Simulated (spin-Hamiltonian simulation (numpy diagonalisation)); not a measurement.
# Ti³⁺: a simulated EPR spectrum

The curve is the simulated first-derivative EPR signal of Ti³⁺ in a powder at 9.4 GHz. The parameters are chosen ones, not those of a real sample.

Parameters: spin S = 1/2; g = 1.9082, 1.9159 and 1.9565 along x, y and z; A⊥(⁴⁷Ti) = 11.5 MHz and A∥(⁴⁷Ti) = 40.4 MHz (enriched in ⁴⁷Ti); line width 0.8 mT from peak to peak.

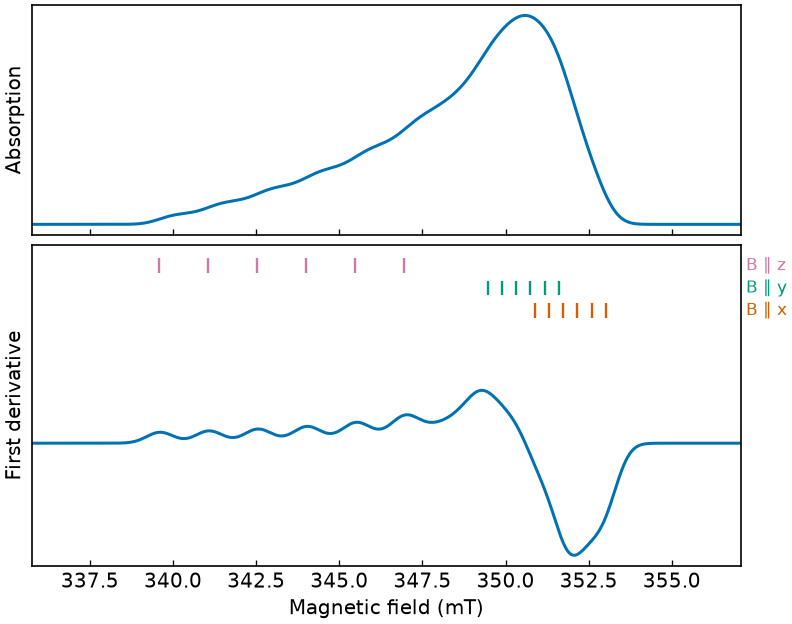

The marks above the curve show where single crystallites absorb with the field along the named axis, the nucleus included. The ⁴⁷Ti nucleus (spin 5/2) splits the signal into six. The widest comb belongs to crystallites whose z axis lies along the field: 339.6 to 347.0 mT in steps of 1.48 mT, which is |A| = 40.4 MHz at g = 1.956.
